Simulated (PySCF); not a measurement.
# Run report: C3H8AlBr, excited-state calculation

- system: C3H8AlBr, SMILES C[CH](C)[AlH][Br]
- method: TDDFT PBE0/def2-SVPD, vertical, gas phase, core orbitals frozen in the response (PySCF 2.14.0)

The geometry comes from this level: GFN2-xTB.

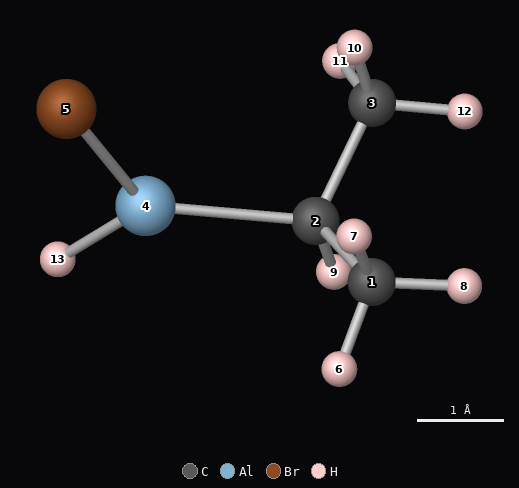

**Figure 1.** The structure (ball-and-stick view, seen at a tilt; atoms are numbered from 1 in the order of the input). Sticks mark near contacts.

## Results in brief

- outcome: converged
- total energy: −2934.754779 hartree
- HOMO: −7.48 eV
- LUMO: −1.37 eV
- dipole moment: 1.83 D
- mean polarisability: 85.63 a.u.
- lowest singlet excitation: 4.73 eV
- hardware: 1 CPU thread, shared host
- wall time: 24 s
- peak memory: 0.87 GiB

Spin–orbit coupling is left out, which matters for the heavy atoms.

## The input
```
{"job": {"kind": "uv", "xc": "PBE0", "basis": "def2-SVPD", "nstates": 6, "ntriplets": 2}, "charge": 0, "multiplicity": 1}
C     -0.265673    -0.716782    -1.265125
C     -0.311554    -0.335982     0.228206
C     -0.963760     1.053519     0.374035
Al     1.525076    -0.370088     1.049308
Br     3.212852     0.946941     0.341150
H      0.100513    -1.736279    -1.395290
H      0.395862    -0.044592    -1.815428
H     -1.258245    -0.649004    -1.712637
H     -0.965940    -1.064259     0.736099
H     -0.341215     1.823082    -0.086959
H     -1.099211     1.310499     1.425713
H     -1.939513     1.076756    -0.113331
H      1.906420    -1.293325     2.216531
```

The first line tells a small driver script what to run in PySCF; the rest is the geometry in Å.

Run as:
```bash
OMP_NUM_THREADS=1 python <driver script> task.json out
```

## The program's output
```
coarse grid: 49000 points
cycle   1  E = -2934.7093910427  dE = -9.464e-01  |g| = 3.926e-01  |ddm| = 4.410e+00
cycle   2  E = -2934.6940439445  dE =  1.535e-02  |g| = 4.615e-01  |ddm| = 1.281e+00
cycle   3  E = -2934.7541705858  dE = -6.013e-02  |g| = 4.901e-02  |ddm| = 6.775e-01
cycle   4  E = -2934.7546868422  dE = -5.163e-04  |g| = 1.840e-02  |ddm| = 9.506e-02
cycle   5  E = -2934.7547736360  dE = -8.679e-05  |g| = 5.645e-03  |ddm| = 3.371e-02
cycle   6  E = -2934.7547802130  dE = -6.577e-06  |g| = 4.398e-04  |ddm| = 7.910e-03
final grid: 101568 points
cycle   7  E = -2934.7547789782  dE = -1.079e-07  |g| = 3.171e-04  |ddm| = 7.302e-03
cycle   8  E = -2934.7547789866  dE = -8.470e-09  |g| = 2.730e-04  |ddm| = 1.172e-03
cycle   9  E = -2934.7547790064  dE = -1.971e-08  |g| = 3.541e-05  |ddm| = 4.896e-04
cycle  10  E = -2934.7547790067  dE = -3.288e-10  |g| = 6.304e-06  |ddm| = 5.563e-05
```

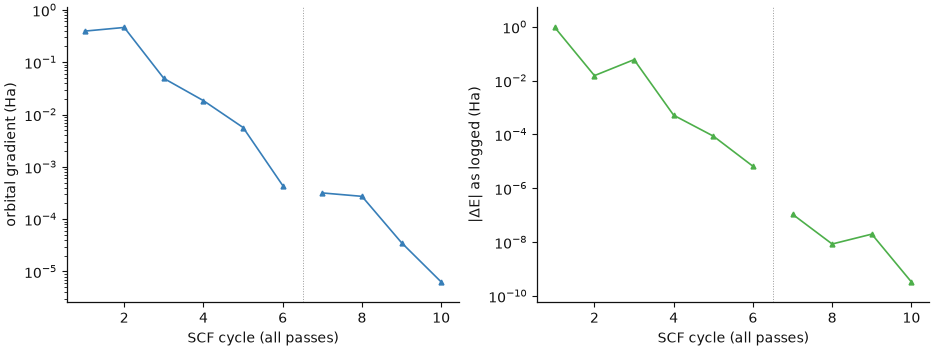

**Figure 2.** Convergence of the self-consistent field: orbital gradient and size of the energy change against the SCF cycle. The dotted line marks the change from a coarse to the final integration grid. The first 6 cycles use a coarse grid, the final grid takes over at cycle 7, and the field converges after 10 cycles in all.

```
converged SCF energy = -2934.7547790067

Static polarisability (au): isotropic 85.625, principal 76.890 81.906 98.080

Singlet excitations
state   eV       nm        f      main configurations
  1   4.7276    262.3   0.00087   H->L 0.99
  2   5.9012    210.1   0.00354   H-1->L 0.99
  3   6.2108    199.6   0.04875   H->L+1 0.85, H-2->L 0.12
  4   6.3424    195.5   0.07653   H-2->L 0.84, H->L+1 0.12
  5   6.5764    188.5   0.00469   H-3->L 0.96
  6   6.9372    178.7   0.02674   H->L+2 0.79, H-1->L+1 0.15

Triplet excitations (Tamm-Dancoff, eV): 4.3915 5.5698
```

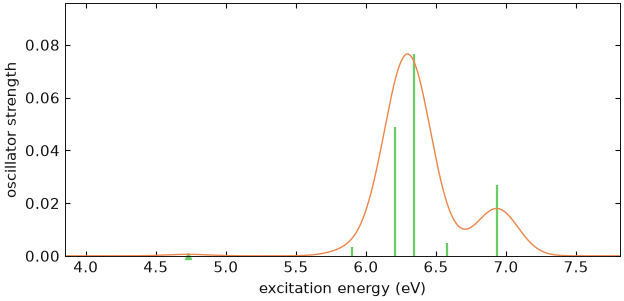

**Figure 3.** Computed excitations as sticks (degenerate states added up, dark ones marked on the axis), with a Gaussian envelope of 0.35 eV full width at half maximum, scaled to the tallest. Of the 6 states the lowest lies at 4.73 eV (f = 0.001); the strongest line is at 6.34 eV, or 195 nm (f = 0.077).

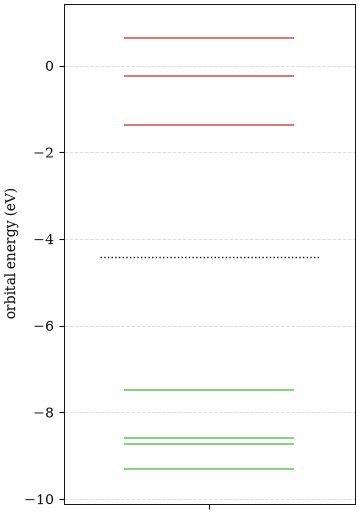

**Figure 4.** Orbital energies near the frontier; the dotted line parts filled from empty levels, and levels within 0.02 eV of each other stand side by side. Highest filled −7.48 eV, lowest empty −1.37 eV, 6.11 eV apart.

Hardware used: one thread of Arm Neoverse V1. The machine was shared with other jobs.
